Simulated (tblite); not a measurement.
## CH3N2OSi: frequency calculation

- system: CH3N2OSi, multiplicity 2
- method: GFN2-xTB harmonic vibrations, gas phase (tblite 0.8.0)

It belongs to a series of runs on one base structure; here: H removed from N.

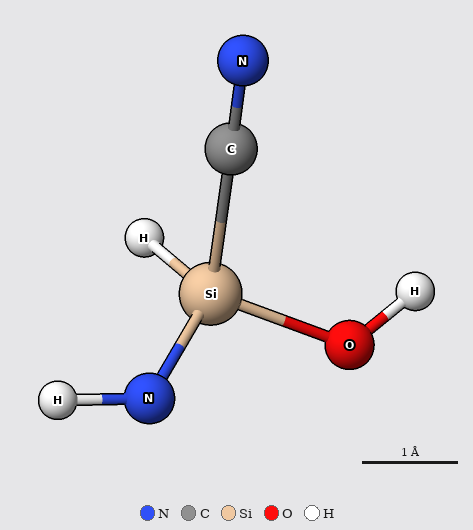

**Figure 1.** The structure as given in the input (ball-and-stick view, seen at a tilt). Bond lengths as drawn: C–N 1.14 Å, C–Si 1.91 Å, H–N 1.01 Å, H–O 0.95 Å, H–Si 1.46 Å, N–Si 1.67 Å and O–Si 1.62 Å.

Input:
```
{"job": {"kind": "ir", "xc": "GFN2-xTB", "basis": "xTB"}, "charge": 0, "multiplicity": 2}
N     -1.645285     2.014994     0.436516
C     -0.941375     1.155644     0.179973
Si     0.254367    -0.256316    -0.295787
N     -0.532638    -1.572888     0.357080
O      1.636965    -0.062845     0.518808
H      0.449475     0.001896    -1.723847
H     -1.317666    -2.035269    -0.069134
H      2.105215     0.764198     0.571826
```

The first line tells a small driver script what to run in tblite; the rest is the geometry in Å.

Launched with:
```bash
OMP_NUM_THREADS=1 python <driver script> task.json out
```

The program's output:
```
mode    cm-1     km/mol
  1      86.0     64.33
  2     108.8     11.19
  3     148.2     47.36
  4     244.5      2.50
  5     265.5      5.46
  6     321.5      6.36
  7     343.1     72.44
  8     516.7     15.35
  9     570.6     17.83
 10     683.6    146.78
 11     727.5     10.95
 12     755.4    323.91
 13     903.7    158.41
 14    1052.2    106.32
 15    2218.5    160.92
 16    2368.0    206.42
 17    3484.4      0.74
 18    3691.7     30.43
```

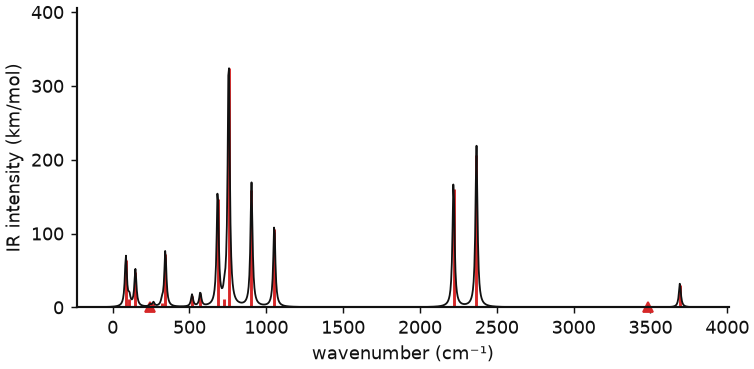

**Figure 2.** Harmonic infrared spectrum, unscaled: sticks (degenerate modes added up, dark ones marked on the axis) with a Lorentzian envelope of 16 cm⁻¹ full width, scaled to the tallest stick. 18 modes from 86 to 3692 cm⁻¹, none imaginary. The strongest line is at 755 cm⁻¹ (324 km/mol).

Summary:

| quantity | value |
| --- | --- |
| outcome | converged |
| total energy | −414.4024 eV |
| zero-point energy | 26.4330 kcal/mol |
| hardware | 1 CPU thread, shared host |
| peak memory | 0.18 GiB |

Cost: the GFN2-xTB harmonic vibrations run behind this (8 atoms in its input) took 0.12 s of wall time on one thread of Arm Neoverse V2. The machine was shared with other jobs.
